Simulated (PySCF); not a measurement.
C$_{2}$H$_{5}$Cl$_{2}$NSi$_{2}$ (SMILES N#C[SiH2][SiH2]C(Cl)Cl)

```xyz
12

N     2.9212    1.9782    0.5592
C     2.3591    0.9866    0.4448
Si    1.4265   -0.6209    0.2396
Si   -0.4669   -0.2006   -1.0363
C    -1.9172    0.1508    0.1881
Cl   -2.1978   -1.2878    1.1954
Cl   -1.4752    1.5319    1.2249
H     2.3865   -1.4947   -0.4459
H     1.2110   -1.0967    1.6083
H    -0.9436   -1.3337   -1.8372
H    -0.4310    0.9879   -1.8944
H    -2.8713    0.3984   -0.2725
```

Geometry: GFN2-xTB.

The calculation used PySCF 2.14.0, CAM-B3LYP/def2-SVPD, SCF density, gas phase.

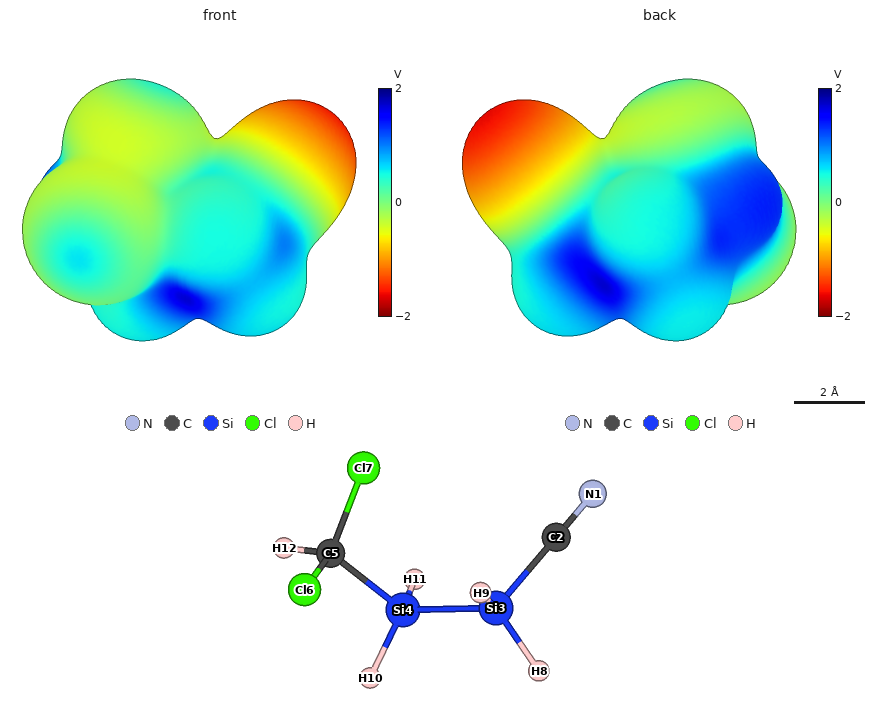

Figure 1. The molecular electrostatic potential painted on the density surface at 0.001 e/bohr³, seen from the front and from behind; red is negative and blue positive. The bare structure is drawn below in the same view.

Where is the surface potential most negative and most positive?

The most negative region (about −1.6 V, or −37 kcal/mol for a unit charge) lies over N1, the most positive (about +1.6 V, or +37 kcal/mol for a unit charge) over Si3 and Si4. Cl6 shows a σ-hole: about +0.6 V, or +14 kcal/mol for a unit charge at the tip opposite its bond, against about 0.0 V on its flanks. Cl7 shows a σ-hole: about +0.4 V, or +9 kcal/mol for a unit charge at the tip opposite its bond, against about −0.1 V on its flanks. N1 is a likely acceptor of a hydrogen bond.

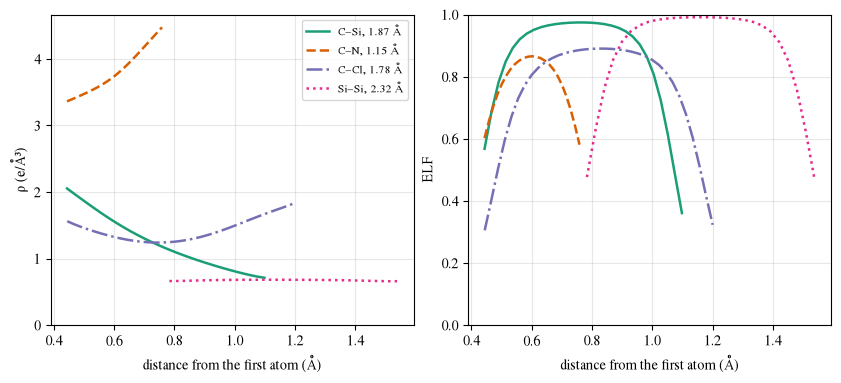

Figure 2. Total electron density and electron localisation function along straight lines between neighbouring atoms. The curves leave out the atomic cores.

Compare the contacts.

C–Si (1.87 Å): the density is about 0.89 e/Å³ at the midpoint; the ELF peaks at about 1 between the atoms, as expected for localised, covalent bonding.
C–N (1.15 Å): ρ at the midpoint is about 3.6 e/Å³; the ELF peaks at about 0.85 between the atoms: a multiple bond.
C–Cl (1.78 Å): ρ is about 1.3 e/Å³ halfway; the ELF peaks at about 0.90 between the atoms; a covalent bond.
Si–Si (2.32 Å): ρ at the midpoint is about 0.68 e/Å³; the ELF peaks at about 1 between the atoms; localised, covalent bonding.

Cost: the TDDFT CAM-B3LYP/def2-SVPD run behind this (12 atoms in its input) took 2.4 min (wall time) on one thread of Intel Xeon at 2.5 GHz, with a peak memory of 0.93 GiB. The host was shared, so the time is rough.
